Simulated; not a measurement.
# Ta2Si4B: a trial structure relaxed, part 3 of 3

Where does Ta2Si4B go from the start given, K2PdBr4 type (P4/mmm, No. 123)?

DFT PBE, scalar-relativistic, plane waves, PAW.

## (4) Relaxing cell and atoms

input.yaml

```yaml
crystal:
  lattice:
    - [5.4987968929, 0.0, 0.0]
    - [0.0, 5.4987968929, 0.0]
    - [0.0, 0.0, 3.6630232756]
  atoms:
    - { symbol: Ta, position: [0.5, 0.0, 0.5] }
    - { symbol: Ta, position: [0.0, 0.5, 0.5] }
    - { symbol: Si, position: [0.2625855652, 0.2625855652, 0.0] }
    - { symbol: Si, position: [0.7374144348, 0.2625855652, 0.0] }
    - { symbol: Si, position: [0.7374144348, 0.7374144348, 0.0] }
    - { symbol: Si, position: [0.2625855652, 0.7374144348, 0.0] }
    - { symbol: B, position: [0.0, 0.0, 0.0] }
basis:
  ecutwfc: 420
kpoints:
  mp_grid: { grid: [8, 8, 10] }
hamiltonian:
  xc: pbe
scf:
  occupations: { method: gaussian, width: 0.1 }
output:
  forces: true
  stress: true
  eigenvalues: true
  write_density: true
  write_potential: true
  elf: true
  volumetric_format: npy
relax:
  adjacent_minimum: "off"
  f_tol: 0.01
  max_steps: 80
  cell: { stress_tol: 0.05 }
```

Launch:

```
$ dft run input.yaml --threads 1 --pin off --max-ram 2560MiB --backend cpu --events-out ev --progress --plain --runs-dir out
```

Log:

```text
Warning: RAYON_NUM_THREADS=1 ignored (pool sized by the plan → 1); use --threads N
Engine: dft, aarch64-unknown-linux-gnu
Pseudopotentials: kind: paw
Pseudopotential: Ta, paw, valence charge 13, recommended cutoff 420 eV (normal), Ta.paw
Pseudopotential: Si, paw, valence charge 4, recommended cutoff 420 eV (normal), Si.paw
Pseudopotential: B, paw, valence charge 3, recommended cutoff 420 eV (normal), B.paw
Functional definition: PBE
  parameter kappa = 0.804
  parameter beta = 0.06672455060314922
  exchange = pbe_x(kappa = kappa, mu = beta*pi^2/3)
  correlation = pbe_c(beta = beta)
Crystal: 7 atoms, lattice volume = 110.758 Å³
Basis set: ecut = 420 eV, 2145 PW (Γ), exchange–correlation on 80×80×50 points (8 copies of the dense FFT grid, shifted against one another)
Bands: 30, of which v1, the nominal top of the filled ones, is band 23 counted from 1 (22 counted from 0)
Symmetry: 16 space group operations
Space group: P4/mmm (ITA 123), of the structure as read, at distance tolerance 4.8e-5 Å
k-points: 90 of 640
Non-local potential: Ta, projectors of the file, l = 0: 3, l = 1: 2, l = 2: 2, l = 3: 1
Non-local potential: Si, projectors of the file, l = 0: 2, l = 1: 2, l = 2: 2
Non-local potential: B, projectors of the file, l = 0: 2, l = 1: 2, l = 2: 1
PAW form: soft (Blöchl's): semilocal exchange-correlation on the pseudo side does not see the compensation charge
PAW one-centre angular grid: Ta, 590 points (default); XC on 64 Gauss nodes
PAW one-centre angular grid: Si, 110 points (default); XC on 64 Gauss nodes
PAW one-centre angular grid: B, 110 points (default); XC on 64 Gauss nodes
Initial density: superposition of atomic densities (neutral atoms: chi_scale 0, normalization atom), corrected by the library's trained network
Initial wavefunctions: pseudopotential atomic-orbital guess
Functional: x = pbe(κ = 0.804, μ = 0.2195149727645171), c = pbe(β = 0.06672455060314922)
SCF iter   1: F=—  HF=-22560.160627 eV  |F-HF|=—  |Δ(HF+E_count)|=         —  Δρ=6.20e-3  dr2=8.69e-2  ethr=1.77e-3  ⟨swp⟩=6.5  Hψ=12953  notcnv=0
preconditioner: auto → Kerker (q_TF=auto, 2.348 Å⁻¹)  [metal: Δε(μ)=0.004 eV  Ē_g=6.445 eV  σ=0.100 eV  W_gap=0.02  n_scr=22 (ndim 8)  ℏωp=19.0 eV  f_vac=0.000  D(μ)=4.82/eV (n_scr^D=38)]
SCF iter   2: F=—  HF=-22560.149925 eV  |F-HF|=—  |Δ(HF+E_count)|=   1.07e-2  Δρ=3.34e-3  dr2=2.51e-2  ethr=1.93e-4  ⟨swp⟩=1.1  Hψ=3426  notcnv=0  defer=1
SCF iter   3: F=—  HF=-22560.146267 eV  |F-HF|=—  |Δ(HF+E_count)|=   3.66e-3  Δρ=3.48e-4  dr2=1.25e-4  ethr=5.58e-5  ⟨swp⟩=2.0  Hψ=3454  notcnv=0  defer=1
SCF iter   4: F=—  HF=-22560.146308 eV  |F-HF|=—  |Δ(HF+E_count)|=   4.06e-5  Δρ=9.87e-5  dr2=1.67e-5  ethr=2.78e-7  ⟨swp⟩=2.1  Hψ=4390  notcnv=0  defer=1
SCF iter   5: F=—  HF=-22560.146320 eV  |F-HF|=—  |Δ(HF+E_count)|=   1.23e-5  Δρ=2.76e-5  dr2=9.52e-7  ethr=3.71e-8  ⟨swp⟩=2.0  Hψ=3531  notcnv=0  defer=1
SCF iter   6: F=-22560.146321 eV  HF=-22560.146321 eV  |F-HF|=1.78e-8  |Δ(HF+E_count)|=   1.17e-6  Δρ=6.60e-6  dr2=9.29e-8  ethr=2.22e-10  ⟨swp⟩=14.3  Hψ=20669  notcnv=0
SCF 1 converged in 6 iterations: F = -22560.146321 eV  dr2 = 9.29e-8
relax step   1: F+E_penalty+E_count = -22560.14632109 eV  Δ(F+E_penalty+E_count) = +0.000e0 eV  max|allowed force component| = 1.396e-1 eV/Å  Δτ_max = 0.0000 Å  P = -0.314 GPa  Ω = 110.758 Å³  (6 SCF iters, dr2 threshold 1.00e-7 eV, accepted)
Crystal: 7 atoms, lattice volume = 110.563 Å³
Basis set: ecut = 420 eV, 2129 PW (Γ), exchange–correlation on 80×80×50 points (8 copies of the dense FFT grid, shifted against one another)
Initial density: handed on by an earlier stage of this run
Initial wavefunctions: those handed on with the density
iter 1 solved again at ethr=1.90e-5 eV; its pass at ethr=3.10e-3 eV (dr2=8.56e-3 eV) is discarded
SCF iter   1: F=—  HF=-22560.168755 eV  |F-HF|=—  |Δ(HF+E_count)|=         —  Δρ=1.78e-3  dr2=8.67e-3  ethr=1.90e-5  ⟨swp⟩=1.5  Hψ=13903  notcnv=0
preconditioner: auto → Kerker (q_TF=auto, 2.349 Å⁻¹)  [metal: Δε(μ)=0.001 eV  Ē_g=6.431 eV  σ=0.100 eV  W_gap=0.00  n_scr=22 (ndim 8)  ℏωp=19.0 eV  f_vac=0.000  D(μ)=4.93/eV (n_scr^D=38)]
SCF iter   2: F=—  HF=-22560.167506 eV  |F-HF|=—  |Δ(HF+E_count)|=   1.25e-3  Δρ=1.00e-3  dr2=2.76e-3  ethr=1.90e-5  ⟨swp⟩=1.0  Hψ=2700  notcnv=0
SCF iter   3: F=—  HF=-22560.166895 eV  |F-HF|=—  |Δ(HF+E_count)|=   6.11e-4  Δρ=1.23e-4  dr2=2.94e-5  ethr=6.14e-6  ⟨swp⟩=2.0  Hψ=3606  notcnv=0
SCF iter   4: F=—  HF=-22560.166922 eV  |F-HF|=—  |Δ(HF+E_count)|=   2.68e-5  Δρ=3.50e-5  dr2=1.86e-6  ethr=6.53e-8  ⟨swp⟩=2.0  Hψ=3986  notcnv=0
iter 5 did not close the SCF: its close was put off for the readings that it lacked (scf_convergence_deferred on its scf_iter line)
SCF iter   5: F=-22560.166922 eV  HF=-22560.166922 eV  |F-HF|=8.65e-9  |Δ(HF+E_count)|=   7.62e-8  Δρ=9.94e-6  dr2=2.33e-7  ethr=4.13e-9  ⟨swp⟩=2.5  Hψ=3991  notcnv=0
SCF iter   6: F=-22560.166922 eV  HF=-22560.166922 eV  |F-HF|=3.62e-9  |Δ(HF+E_count)|=   3.73e-8  Δρ=3.26e-6  dr2=2.58e-8  ethr=5.19e-10  ⟨swp⟩=7.7  Hψ=18085  notcnv=0
SCF 2 converged in 6 iterations: F = -22560.166922 eV  dr2 = 2.58e-8
relax step   2: F+E_penalty+E_count = -22560.16692240 eV  Δ(F+E_penalty+E_count) = -2.060e-2 eV  max|allowed force component| = 1.289e-1 eV/Å  Δτ_max = 0.0132 Å  P = -0.570 GPa  Ω = 110.563 Å³  energy of the carried Pulay correction = +6.357e-5 eV  (6 SCF iters, dr2 threshold 7.00e-7 eV, accepted)
Crystal: 7 atoms, lattice volume = 107.506 Å³
Basis set: ecut = 420 eV, 2085 PW (Γ), exchange–correlation on 80×80×50 points (8 copies of the dense FFT grid, shifted against one another)
iter 1 solved again at ethr=2.18e-4 eV; its pass at ethr=3.10e-3 eV (dr2=9.81e-2 eV) is discarded
SCF iter   1: F=—  HF=-22560.186935 eV  |F-HF|=—  |Δ(HF+E_count)|=         —  Δρ=5.82e-3  dr2=1.00e-1  ethr=2.18e-4  ⟨swp⟩=1.0  Hψ=15260  notcnv=0
preconditioner: auto → Kerker (q_TF=auto, 2.360 Å⁻¹)  [metal: Δε(μ)=0.010 eV  Ē_g=6.574 eV  σ=0.100 eV  W_gap=0.05  n_scr=30 (ndim 8)  ℏωp=19.3 eV  f_vac=0.000  D(μ)=5.28/eV (n_scr^D=46)]
SCF iter   2: F=—  HF=-22560.171623 eV  |F-HF|=—  |Δ(HF+E_count)|=   1.53e-2  Δρ=3.26e-3  dr2=3.19e-2  ethr=2.18e-4  ⟨swp⟩=1.0  Hψ=2701  notcnv=0
SCF iter   3: F=—  HF=-22560.165038 eV  |F-HF|=—  |Δ(HF+E_count)|=   6.58e-3  Δρ=3.91e-4  dr2=1.86e-4  ethr=7.09e-5  ⟨swp⟩=2.0  Hψ=3672  notcnv=0  defer=1
SCF iter   4: F=—  HF=-22560.165141 eV  |F-HF|=—  |Δ(HF+E_count)|=   1.03e-4  Δρ=9.05e-5  dr2=2.01e-5  ethr=4.13e-7  ⟨swp⟩=2.0  Hψ=4028  notcnv=0  defer=1
SCF iter   5: F=—  HF=-22560.165140 eV  |F-HF|=—  |Δ(HF+E_count)|=   1.71e-6  Δρ=2.64e-5  dr2=1.15e-6  ethr=4.46e-8  ⟨swp⟩=2.0  Hψ=3646  notcnv=0  defer=1
SCF iter   6: F=-22560.165140 eV  HF=-22560.165140 eV  |F-HF|=1.84e-9  |Δ(HF+E_count)|=   7.25e-8  Δρ=7.18e-6  dr2=9.27e-8  ethr=1.56e-9  ⟨swp⟩=11.4  Hψ=20416  notcnv=0
the search or the solves at the SCF's close seem to have found levels that the self-consistency loop had missed (the run counts 1). By its estimate they hold under 1e-12 electrons; where the run keeps them, the occupations were computed again with them
SCF 3 converged in 6 iterations: F = -22560.165140 eV  dr2 = 9.27e-8
relax step   3: F+E_penalty+E_count = -22560.16513984 eV  Δ(F+E_penalty+E_count) = +1.783e-3 eV  max|allowed force component| = 4.299e-2 eV/Å  Δτ_max = 0.0494 Å  P = +2.114 GPa  Ω = 107.506 Å³  energy of the carried Pulay correction = +1.076e-3 eV  (6 SCF iters, dr2 threshold 7.00e-7 eV, rejected (line search))
[... 13 lines left out ...]
relax step   4: F+E_penalty+E_count = -22560.18480278 eV  Δ(F+E_penalty+E_count) = -1.788e-2 eV  max|allowed force component| = 5.391e-2 eV/Å  Δτ_max = 0.0255 Å  P = -0.074 GPa  Ω = 109.592 Å³  energy of the carried Pulay correction = +3.824e-4 eV  (8 SCF iters, accepted)
[... 12 lines left out ...]
relax step   5: F+E_penalty+E_count = -22560.18639770 eV  Δ(F+E_penalty+E_count) = -1.595e-3 eV  max|allowed force component| = 8.724e-3 eV/Å  Δτ_max = 0.0112 Å  P = -0.144 GPa  Ω = 109.460 Å³  energy of the carried Pulay correction = +4.259e-4 eV  (6 SCF iters, dr2 threshold 1.82e-7 eV, accepted)
[... 13 lines left out ...]
relax step   6: F+E_penalty+E_count = -22560.18652931 eV  Δ(F+E_penalty+E_count) = -1.316e-4 eV  max|allowed force component| = 2.492e-4 eV/Å  Δτ_max = 0.0013 Å  P = -0.021 GPa  Ω = 109.385 Å³  energy of the carried Pulay correction = +4.506e-4 eV  (6 SCF iters, dr2 threshold 1.28e-7 eV, accepted)
Initial wavefunctions: pseudopotential atomic-orbital guess (no wavefunctions were taken with the density)
iter 1 solved again at ethr=2.93e-7 eV; its pass at ethr=3.10e-3 eV (dr2=1.32e-4 eV) is discarded
SCF iter   1: F=—  HF=-22560.186169 eV  |F-HF|=—  |Δ(HF+E_count)|=         —  Δρ=7.84e-5  dr2=2.19e-7  ethr=2.93e-7  ⟨swp⟩=3.3  Hψ=19910  notcnv=0
preconditioner: auto → Kerker (q_TF=auto, 2.353 Å⁻¹)  [metal: Δε(μ)=0.011 eV  Ē_g=6.476 eV  σ=0.100 eV  W_gap=0.06  n_scr=22 (ndim 8)  ℏωp=19.1 eV  f_vac=0.000  D(μ)=4.91/eV (n_scr^D=38)]
SCF iter   2: F=—  HF=-22560.186237 eV  |F-HF|=—  |Δ(HF+E_count)|=   6.87e-5  Δρ=3.99e-5  dr2=5.81e-8  ethr=4.87e-10  ⟨swp⟩=2.9  Hψ=4925  notcnv=0
SCF iter   3: F=—  HF=-22560.186245 eV  |F-HF|=—  |Δ(HF+E_count)|=   7.18e-6  Δρ=1.67e-6  dr2=1.46e-9  ethr=1.29e-10  ⟨swp⟩=2.1  Hψ=3971  notcnv=0
SCF iter   4: F=—  HF=-22560.186245 eV  |F-HF|=—  |Δ(HF+E_count)|=   5.20e-9  Δρ=5.65e-7  dr2=2.75e-10  ethr=3.24e-12  ⟨swp⟩=2.7  Hψ=4521  notcnv=0
iter 5 did not close the SCF: its close was put off for the readings that it lacked (scf_convergence_deferred on its scf_iter line)
SCF iter   5: F=-22560.186245 eV  HF=-22560.186245 eV  |F-HF|=1.82e-11  |Δ(HF+E_count)|=  1.67e-10  Δρ=6.10e-8  dr2=4.81e-12  ethr=1.00e-12  ⟨swp⟩=2.2  Hψ=3495  notcnv=0
SCF iter   6: F=-22560.186245 eV  HF=-22560.186245 eV  |F-HF|=7.28e-12  |Δ(HF+E_count)|=  1.82e-11  Δρ=1.61e-8  dr2=6.17e-13  ethr=1.00e-12  ⟨swp⟩=4.7  Hψ=11409  notcnv=0
SCF 7 converged in 6 iterations: F = -22560.186245 eV  dr2 = 6.17e-13
relax step   7: F+E_penalty+E_count = -22560.18624457 eV  Δ(F+E_penalty+E_count) = +2.847e-4 eV  max|allowed force component| = 3.697e-4 eV/Å  Δτ_max = 0.0000 Å  P = -0.027 GPa  Ω = 109.385 Å³  stress off target by 3.20e-2 GPa  SCF on the basis re-selected at this cell (its energy is not comparable with the rows above)  (6 SCF iters)
basis re-selected at this cell: Δ(F+E_penalty+E_count) = +2.847e-4 eV, ΔP = -0.006 GPa vs the last step (what re-selecting the basis moved, of the pressure what is left beyond the Pulay correction that the steps carried, after the strain that the cell walked since its last selection, with what the two solves' SCF thresholds leave and, on support functions, any second-order correction that the steps lacked; it is no measure of the basis error at this ecutwfc). This SCF's stress stands 3.20e-2 GPa from its target on what of the cell is left free (relax.cell.stress_tol is 5.00e-2 GPa) and its largest allowed force component is 3.70e-4 eV/Å (relax.f_tol is 1.00e-2 eV/Å): within both
SCF converged after 6 iterations
Free energy (F): -22560.186245 eV
Harris-Foulkes:  -22560.186245 eV  (|F-HF|=7.28e-12)
Internal energy: -22560.161691 eV  (E = F + TS)
E sigma→0 (E₀):  -22560.173968 eV
Entropy (-TS):   -0.024553 eV (-3.508 meV/atom)
Fermi energy:    12.483188 eV
--- Per-component energies (eV) ---
  E_band       = -277.079495
  E_kinetic    = 945.097022
  E_local      = -1835.998887  (includes V_loc(G=0)·N_el)
  E_nonlocal   = 145.318100
  E_hartree    = 671.205130
  E_xc         = -691.640290
  E_vxc        = -635.810236  (∫ρ·V_xc dr)
  E_paw        = -18922.421237  (= ΣΔE_a)
  E_vpaw       = -238.096083  (= ΣTr[D̂ρ^β])
  E_aug_tail   = 0.000345  (compensation charges beyond the density's cutoff)
  E_ewald      = -2871.721875
  E_smearing   = -0.024553  (= −TS)
  E_closure    = -0.000000  (closes the sum)
  Σ components = -22560.186245   (vs F -22560.186245, Δ=0.00e0)
--- Forces (eV/Å), atoms counted from 1 ---
  atom   1  Ta     0.00000000     0.00000000     0.00000000
  atom   2  Ta     0.00000000    -0.00000000     0.00000000
  atom   3  Si     0.00036975     0.00036975     0.00000000
  atom   4  Si    -0.00036975     0.00036975     0.00000000
  atom   5  Si    -0.00036975    -0.00036975     0.00000000
  atom   6  Si     0.00036975    -0.00036975     0.00000000
  atom   7  B      0.00000000     0.00000000     0.00000000
  max |Σ_I F_I| component: 1.73e-17 eV/Å
--- Stress (GPa, compression-positive) ---
       -0.024504       0.000000       0.000000
        0.000000      -0.024504       0.000000
        0.000000       0.000000      -0.032029
  P = ⅓ Tr σ = -0.0270 GPa (-0.270 kbar)
--- Band table (eV; the first three rows and the last of 90) ---
  k-point 0: bands = ["-55.9746", "-55.9730", "-22.5486", "-22.5486", "-22.4902", "-22.4902", "-22.4886", "-22.4807", "-0.6753", "3.9029", "3.9029", "4.0719", "4.7820", "6.9611", "8.2325", "8.2325", "9.1440", "9.7850", "9.7850", "10.1521", "11.8239", "12.0853", "12.0853", "12.9556", "13.4641", "13.6234", "14.0567", "14.2481", "15.8771", "15.8915"]
  k-point 1: bands = ["-55.9745", "-55.9729", "-22.5477", "-22.5477", "-22.4960", "-22.4895", "-22.4895", "-22.4875", "-0.5753", "3.8706", "3.8706", "4.1389", "4.9440", "7.0599", "8.0968", "8.0968", "8.7904", "9.8197", "9.8197", "9.8586", "12.2324", "12.2324", "12.5415", "12.6658", "13.0112", "13.4992", "14.0915", "14.5053", "15.1065", "15.9268"]
  k-point 2: bands = ["-55.9741", "-55.9725", "-22.5454", "-22.5454", "-22.5156", "-22.5053", "-22.4876", "-22.4876", "-0.2930", "3.7865", "3.7865", "4.3292", "5.4090", "7.3549", "7.6604", "7.7901", "7.7901", "9.9067", "9.9067", "10.1683", "11.4457", "12.5870", "12.5870", "13.0510", "13.1650", "13.5947", "13.6348", "14.1744", "15.8684", "15.9371"]
  k-point 89: bands = ["-55.9724", "-55.9724", "-22.5587", "-22.5587", "-22.5545", "-22.5131", "-22.5101", "-22.4678", "1.5516", "2.4214", "3.3674", "3.3674", "7.3220", "7.3220", "8.0837", "8.3349", "8.6969", "9.2652", "9.7913", "9.7913", "10.6855", "12.0260", "12.3355", "12.3355", "13.1208", "13.1208", "14.0438", "14.0438", "14.2602", "14.2602"]
--- Relaxed structure (6 steps of the walk, 5 accepted, 1 SCFs on fresh bases) ---
  F+E_penalty+E_count = -22560.18624457 eV   max|allowed force component| = 3.697e-4 eV/Å   (the final SCF, on the basis selected at the relaxed cell)
  cell:  # Å, volume = 109.3845 Å³
    - [5.422243063808203, 6.753453539119554e-34, 0.0]
    - [2.343034901327192e-34, 5.422243063808203, 0.0]
    - [0.0, 0.0, 3.720471153279026]
  atoms:
    - { symbol: Ta, position: [0.5, -4.5067611016009374e-20, 0.5] }
    - { symbol: Ta, position: [-4.506761101600931e-20, 0.5, 0.5] }
    - { symbol: Si, position: [0.2688272102151617, 0.2688272102151617, 0.0] }
    - { symbol: Si, position: [0.7311727897848384, 0.2688272102151617, 0.0] }
    - { symbol: Si, position: [0.7311727897848384, 0.7311727897848384, 0.0] }
    - { symbol: Si, position: [0.2688272102151617, 0.7311727897848384, 0.0] }
    - { symbol: B, position: [-4.5067611016009374e-20, -4.5067611016009374e-20, 0.0] }
```

It took 2 min on 1 thread of Arm Neoverse V2, shared host; peak memory 0.53 GiB.

Step by step:

```csv
step,E - E(step 1) (eV/cell),largest force component (eV/Å),pressure (GPa),volume (Å³)
1,0.0000,0.1396,-0.31,110.76
2,-0.0206,0.1289,-0.57,110.56
3,-0.0188,0.0430,2.11,107.51
4,-0.0385,0.0539,-0.07,109.59
5,-0.0401,0.0087,-0.14,109.46
6,-0.0402,0.0002,-0.02,109.38
7,-0.0399,0.0004,-0.03,109.38
```

Step 1 is the start. Step 7 repeats the geometry before it on a plane-wave basis chosen anew for that cell, so its energy need not be comparable with the rows above. Step 3 was tried and not accepted.

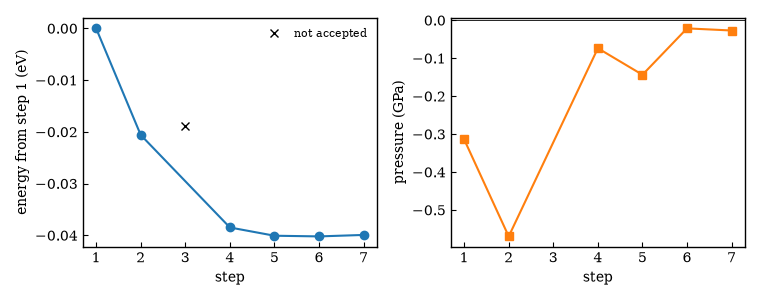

Energy and pressure along the relaxation.

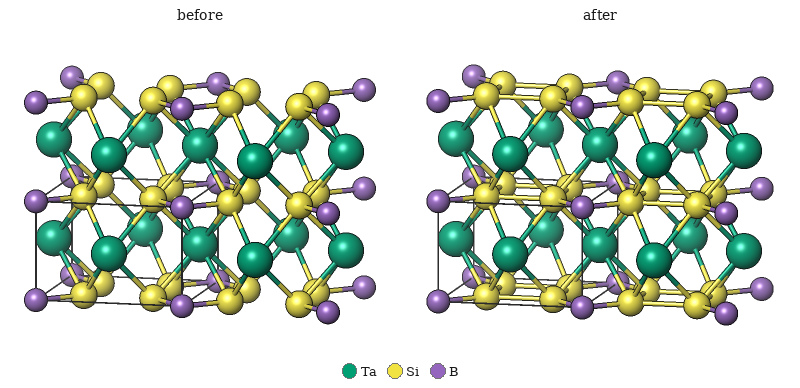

The structure before (left) and after (right) the relaxation, drawn at the same scale.

|  | before | after | change |
| --- | --- | --- | --- |
| a (Å) | 5.499 | 5.422 | -1.4 % |
| b (Å) | 5.499 | 5.422 | -1.4 % |
| c (Å) | 3.663 | 3.720 | +1.6 % |
| volume (Å³/atom) | 15.82 | 15.63 | -1.2 % |
| shortest distance (Å) | 2.042 | 2.061 | +1.0 % |
| space group (0.01 Å) | P4/mmm | P4/mmm | same |

Forces and stress were held to the start's 16 operations: a distortion of lower symmetry was not tested.

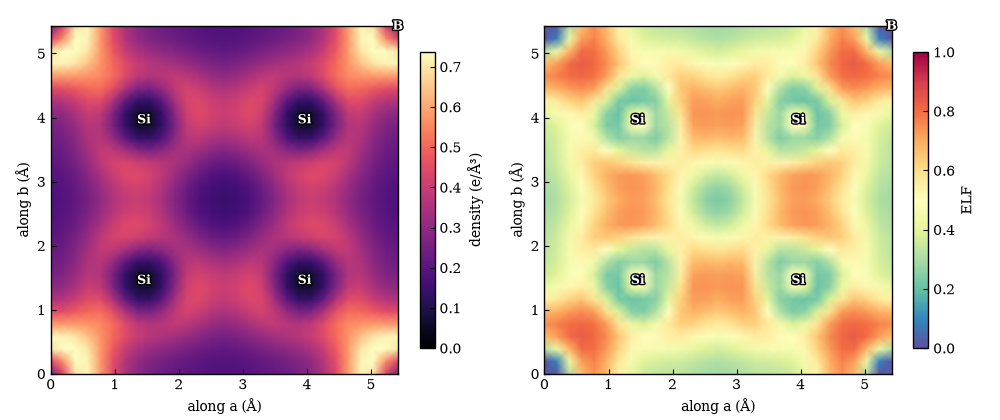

Density (left) and ELF (right) in a lattice plane of the grid's cell (edges 5.42 and 5.42 Å, at 0.000 of the third edge), which holds Si and B. Only atoms in the plane are labelled. Both are smooth fields of the valence electrons: close to the nuclei they are not physical.

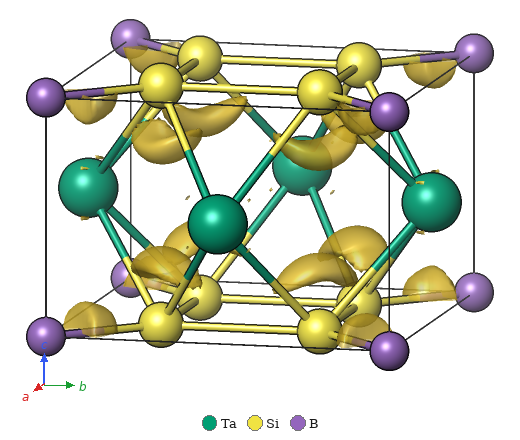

Surface of ELF = 0.75, drawn in one cell.

Outside the cores ELF peaks at 0.83 on the B–Si line, 0.8 Å from B; 0.81 beside Si, off the lines to its neighbours, 1.0 Å from Si; 0.74 on the Si–Si line, 1.1 Å from Si.

## (5) Results

What follows sums up all 3 parts. Changes of volume or cell count from the first structure of part 1.

Formation energies count from the elements, computed with the same settings in runs not shown here.

| quantity | value |
| --- | --- |
| cell | a = 5.422 Å, b = 5.422 Å, c = 3.720 Å, α = 90.00°, β = 90.00°, γ = 90.00° |
| space group | P4/mmm (No. 123) |
| volume | 15.63 Å³/atom |
| gap on the mesh | none (metal) |
| formation energy from the elements | +0.497 eV/atom |

The space group stayed P4/mmm, and from the first guess the volume went from 16.29 to 15.63 Å³/atom. The formation energy of +0.50 eV/atom is positive, so the elements lie lower than this structure; another structure of the compound can lie lower. The runs treat Ta without spin-orbit coupling.
